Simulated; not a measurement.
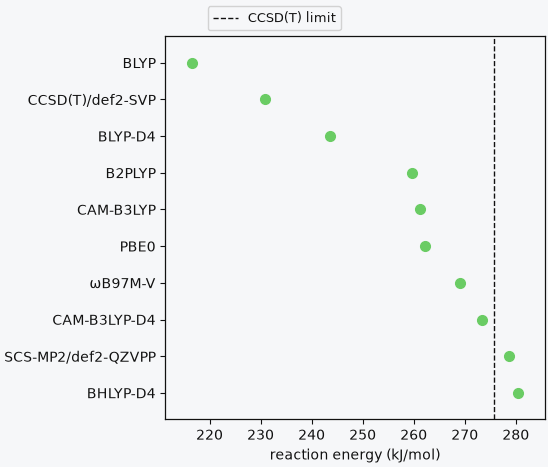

Electronic reaction energy of CH₈N₂SSi (C[Si](N)(N)S) → CH₅N (CN) + SiNH₃S (N[Si]S) [singlet] (SMILES in brackets) at several levels (functionals in def2-TZVPP unless a basis is named), isolated molecules at PBE0-D4 triple-zeta geometries, minima by their frequencies, no zero-point or thermal terms. The line is frozen-core CCSD(T) at the basis limit (MP2 extrapolated from triple and quadruple zeta, plus CCSD(T) less MP2 in a smaller set). B2PLYP holds a correlation term that converges slowly with the basis, so part of the distance to the limit is basis error. No dispersion term is added to BLYP, B2PLYP, CAM-B3LYP and PBE0. The distance of CCSD(T)/def2-SVP and SCS-MP2/def2-QZVPP to the limit includes basis error. The limit lies 7.2 kJ/mol from CCSD(T)/def2-TZVPP, so the line itself is uncertain by a part of that.

### What range do the values span, the line included?

From 216.5 kJ/mol (BLYP) to 280.5 kJ/mol (BHLYP-D4).

### Give the values.

| level | kJ/mol | less CCSD(T) limit |
| --- | --- | --- |
| BLYP | 216.5 | −59.3 |
| CCSD(T)/def2-SVP | 230.8 | −45.0 |
| BLYP-D4 | 243.5 | −32.2 |
| B2PLYP | 259.6 | −16.2 |
| CAM-B3LYP | 261.2 | −14.5 |
| PBE0 | 262.3 | −13.5 |
| ωB97M-V | 269.1 | −6.6 |
| CAM-B3LYP-D4 | 273.5 | −2.3 |
| SCS-MP2/def2-QZVPP | 278.7 | 3.0 |
| BHLYP-D4 | 280.5 | 4.7 |
| CCSD(T) limit | 275.8 | 0.0 |
